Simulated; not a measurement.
A series of calculations on SiH4OBrCl

## 1. Relaxation

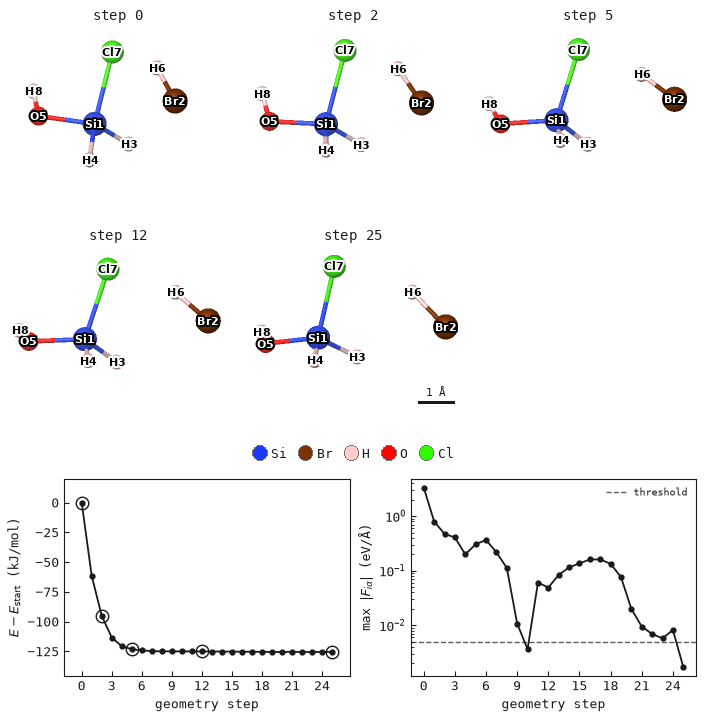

Frames of a relaxation of SiH4OBrCl (started from a transition state, displaced along its imaginary mode), marked on the history of the run. Style: ball-and-stick. Shown at a tilt.

These are results of RKS PBE0-D4/def2-TZVP, not measurements.

Input
```yaml
crystal:
  periodic: [false, false, false]
  atoms:
    - {symbol: Si, position_ang: [-0.517647, -0.186607, 0.103144]}
    - {symbol: Br, position_ang: [2.193630, -1.085841, 0.850891]}
    - {symbol: H, position_ang: [-0.631231, -1.345151, -0.829008]}
    - {symbol: H, position_ang: [-0.703051, -0.718932, 1.503068]}
    - {symbol: O, position_ang: [-1.633954, 1.004111, 0.106647]}
    - {symbol: H, position_ang: [2.022830, -0.141742, -0.075915]}
    - {symbol: Cl, position_ang: [0.873986, 0.918651, -0.996990]}
    - {symbol: H, position_ang: [-1.604462, 1.555511, -0.661738]}
basis:
  gaussian: {orbitals: def2-TZVP}
hamiltonian: {xc: pbe0, dispersion: d4}
relax: {f_tol: 0.005, max_steps: 200}
```

Launched with:
```bash
dft run in.yaml --threads 4 --pin off --events-out ev --progress --plain --max-ram 9574MiB
```

Q: Describe the path.

A: After 25 geometry steps the energy has fallen by 125.4 kJ/mol. The largest force component goes from 3.3 to 0.0017 eV/Å. The forces were under the threshold at step 10 (counted from 0), but the run went on from there. The largest move after the best rigid fit is that of Br2, 1.01 Å. Largest moves by element: Br 1.01 Å, H 0.89 Å, Cl 0.63 Å, O 0.48 Å, Si 0.37 Å. Among the contacts that change: Si1–Br2 2.953 → 4.033 Å, Br2–Cl7 3.029 → 3.880 Å, H6–Cl7 1.815 → 2.551 Å, Br2–H6 1.334 → 1.427 Å. Bond angles that change, for instance: H4–Si1–Cl7 139.2° → 107.9°, O5–Si1–Cl7 94.1° → 110.6°, H3–Si1–O5 121.1° → 112.5°. Among other motions, torsion angles change about Si1–O5 by about 20°. From step 0 to 2: Br2 moves most (0.39 Å), energy −95.0 kJ/mol. From step 2 to 5: Br2 moves most (0.59 Å), energy −28.1 kJ/mol. From step 5 to 12: H8 moves most (0.25 Å), energy −1.89 kJ/mol. From step 12 to 25: Br2 moves most (0.41 Å), energy −0.42 kJ/mol.

```
step  E − E(0), kJ/mol  largest force component, eV/Å
   0              0.00                         3.3062
   1            -61.60                         0.7944
   2            -95.05                         0.4724
   3           -113.31                         0.4059
   4           -120.62                         0.1986
   5           -123.10                         0.3048
   6           -124.04                         0.3655
   7           -124.76                         0.2167
   8           -124.86                         0.1122
   9           -124.93                         0.0107
  10           -124.94                         0.0037
  11           -124.96                         0.0607
  12           -124.99                         0.0491
  13           -125.04                         0.0841
  14           -125.09                         0.1146
  15           -125.14                         0.1362
  16           -125.20                         0.1603
  17           -125.27                         0.1606
  18           -125.34                         0.1335
  19           -125.39                         0.0763
  20           -125.41                         0.0199
  21           -125.41                         0.0095
  22           -125.41                         0.0069
  23           -125.41                         0.0058
  24           -125.41                         0.0082
  25           -125.41                         0.0017
```

## 2. Relaxation

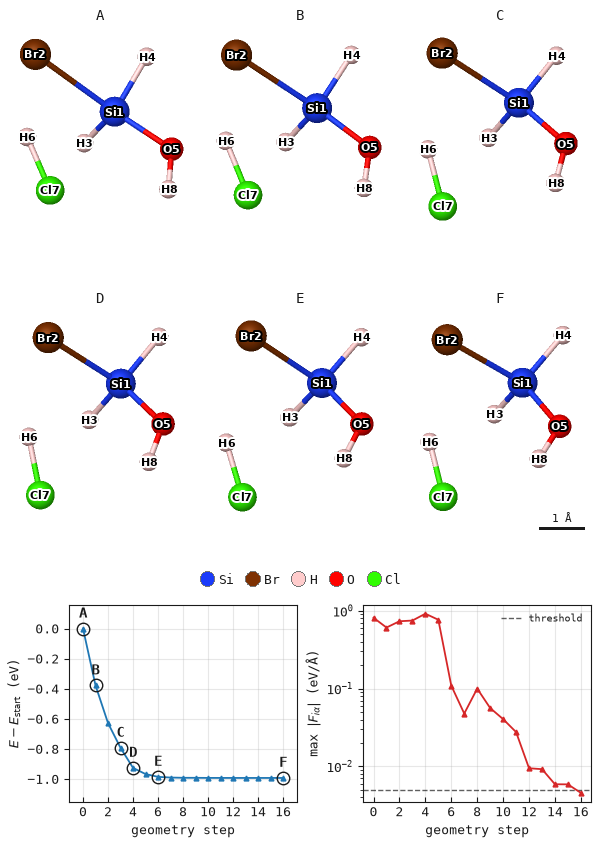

Frames of a relaxation of SiH4OBrCl (started from a transition state, displaced along its imaginary mode), marked on the history of the run. A ball-and-stick model, seen at a tilt.

Level of theory: RKS PBE0-D4/def2-TZVP.

The input:
```yaml
crystal:
  periodic: [false, false, false]
  atoms:
    - {symbol: Si, position_ang: [-0.455441, -0.444761, 0.338124]}
    - {symbol: Br, position_ang: [1.690223, -1.033093, 1.045311]}
    - {symbol: H, position_ang: [-0.554258, -1.333357, -0.834530]}
    - {symbol: H, position_ang: [-0.937133, -0.850446, 1.650437]}
    - {symbol: O, position_ang: [-1.431725, 0.870236, 0.198920]}
    - {symbol: H, position_ang: [1.828719, 0.228514, -0.506301]}
    - {symbol: Cl, position_ang: [1.236051, 1.063144, -1.348268]}
    - {symbol: H, position_ang: [-1.376336, 1.499763, -0.543594]}
basis:
  gaussian: {orbitals: def2-TZVP}
hamiltonian: {xc: pbe0, dispersion: d4}
relax: {f_tol: 0.005, max_steps: 200}
```

Run as
```bash
dft run in.yaml --threads 4 --pin off --events-out ev --progress --plain --max-ram 9574MiB
```

Q: What happens along the run?

A: After 16 geometry steps the energy has fallen by 0.992 eV. Largest force component: 0.81 eV/Å at the start, 0.0046 eV/Å at the end. The largest move after the best rigid fit is that of H8, 0.76 Å. By element the largest moves are H 0.76 Å, Cl 0.67 Å, Si 0.43 Å, O 0.33 Å, Br 0.28 Å. Near-neighbour distances that change, for instance: Si1–Cl7 2.825 → 3.893 Å, Br2–H6 2.005 → 2.547 Å, Br2–Cl7 3.214 → 3.749 Å, Si1–Br2 2.335 → 2.248 Å. Among the angles between lasting bonds that change: Br2–Si1–O5 140.6° → 110.9°, Br2–Si1–H4 87.8° → 107.1°, H4–Si1–O5 95.9° → 107.5°. From step 0 to 1: H4 moves most (0.20 Å), energy −0.378 eV. From step 1 to 3: H4 moves most (0.32 Å), energy −0.415 eV. From step 3 to 4: H8 moves most (0.19 Å), energy −0.133 eV. From step 4 to 6: H atoms move most (0.15 Å), energy −0.060 eV. From step 6 to 16: H3 moves most (0.20 Å), energy −0.007 eV.

```csv
step,"E − E(0), eV","largest force component, eV/Å"
0,0.0000,0.8148
1,-0.3778,0.6095
2,-0.6282,0.7341
3,-0.7925,0.7499
4,-0.9254,0.9182
5,-0.9664,0.7677
6,-0.9849,0.1090
7,-0.9895,0.0478
8,-0.9912,0.0999
9,-0.9913,0.0563
10,-0.9919,0.0405
11,-0.9920,0.0276
12,-0.9921,0.0095
13,-0.9921,0.0092
14,-0.9921,0.0059
15,-0.9921,0.0059
16,-0.9921,0.0046
```

## 3. Reaction

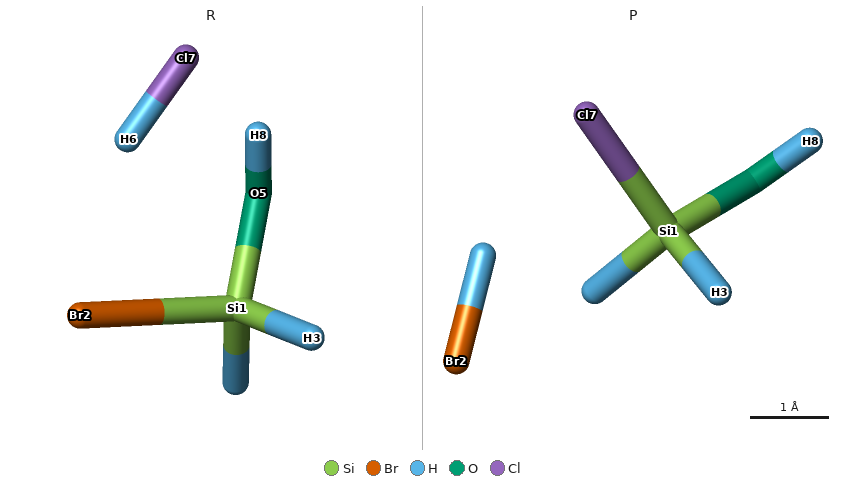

Reactant (R) and product (P) of one elementary step of SiH₄OBrCl. Style: stick. Shown from a free direction.

Stationary points at PBE0-D4/def2-TZVP, single-point energies with CCSD(T)/CBS, BLYP-D4, BHLYP-D4, PBE0-D4, B3LYP-D4, PBE-D4 (def2-TZVPP where no basis is named). The energies are electronic, without zero-point or thermal terms, and both ends are the minima reached downhill from the saddle, with any fragments still in contact. CCSD(T)/CBS stands for a frozen-core estimate: MP2 correlation extrapolated from def2-TZVPP and def2-QZVPP, CCSD(T) minus MP2 from the smaller set.

R:
```xyz
8

Si   -0.6972   -0.7211    0.5626
Br    1.4788   -0.8750    1.1038
H    -0.8582   -1.6127   -0.6068
H    -1.4686   -1.1623    1.7381
O    -1.1102    0.8204    0.2576
H     1.8526    0.7369   -0.8320
Cl    1.4547    1.5370   -1.7662
H    -0.6518    1.2770   -0.4569
```

P:
```xyz
8

Si   -0.6608    0.1568    0.0845
Br    2.7737   -1.8855    0.6292
H    -0.6163   -1.0660   -0.7461
H    -0.4858   -0.1002    1.5236
O    -2.0644    0.9704   -0.0781
H     2.4921   -0.5913    0.0990
Cl    0.9308    1.3170   -0.5544
H    -2.3694    1.1988   -0.9576
```

**What is the transition state like, and how high is the barrier?**

Counted by bonded pieces, R holds HCl + SiH₃BrO and P holds HBr + SiH₃ClO. From R over the saddle to P, bonds form: Si1–Cl7 (3.89 → 2.45 → 2.07 Å), Br2–H6 (2.55 → 1.66 → 1.43 Å). Bonds break: Si1–Br2 (2.25 → 2.64 → 4.03 Å), H6–Cl7 (1.29 → 1.56 → 2.55 Å). The saddle has one imaginary mode, 416i cm⁻¹. With CCSD(T)/CBS the barrier is 37.3 kcal/mol from R and 35.9 kcal/mol from P, and P lies 1.4 kcal/mol above R.

| level | barrier from R (kcal/mol) | barrier from P (kcal/mol) | P less R (kcal/mol) |
| --- | --- | --- | --- |
| CCSD(T)/CBS | 37.3 | 35.9 | 1.4 |
| BLYP-D4 | 31.1 | 29.6 | 1.6 |
| BHLYP-D4 | 40.5 | 39.4 | 1.1 |
| PBE0-D4 | 32.3 | 30.5 | 1.9 |
| B3LYP-D4 | 34.9 | 33.5 | 1.4 |
| PBE-D4 | 27.5 | 25.3 | 2.2 |

Against CCSD(T)/CBS, B3LYP-D4 comes closest on the barrier from R (−2.4 kcal/mol) and PBE-D4 misses most (−9.8 kcal/mol).

Saddle geometry:

```xyz
8

Si   -0.4865   -0.3157    0.2206
Br    1.9419   -1.0595    0.9481
H    -0.5927   -1.3393   -0.8318
H    -0.8201   -0.7847    1.5768
O    -1.5328    0.9372    0.1528
H     1.9258    0.0434   -0.2911
Cl    1.0550    0.9909   -1.1726
H    -1.4904    1.5276   -0.6027
```

The saddle point in the same view, with dashed sticks for the bonds that form or break:

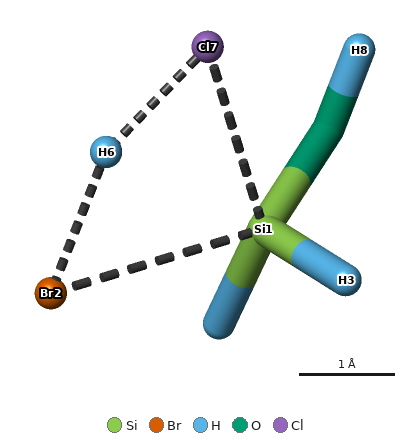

Limits of the set-up: the start holds two separate molecules, 2.5 Å apart at their closest, whose relative position is a soft coordinate.

Wall times with 8 atoms in the input, where recorded: PBE-D4/def2-TZVPP (3 runs), 1.6 to 1.9 s each; BLYP-D4/def2-TZVPP (3 runs), 1.6 to 1.9 s each; B3LYP-D4/def2-TZVPP (3 runs), 2.6 to 3 s each; BHLYP-D4/def2-TZVPP (3 runs), 2.7 to 3.2 s each; PBE0-D4/def2-TZVPP (3 runs), 3.2 to 3.7 s each; PBE0-D4/def2-TZVP (2 runs), 57 to 80 s each; PBE0-D4/def2-TZVP vibrational analysis (3 runs), 1.7 to 1.9 min each. They ran on 4 threads of Arm Neoverse V1. Each time covers all that its run computed. The hosts were shared, and the program was a development build.
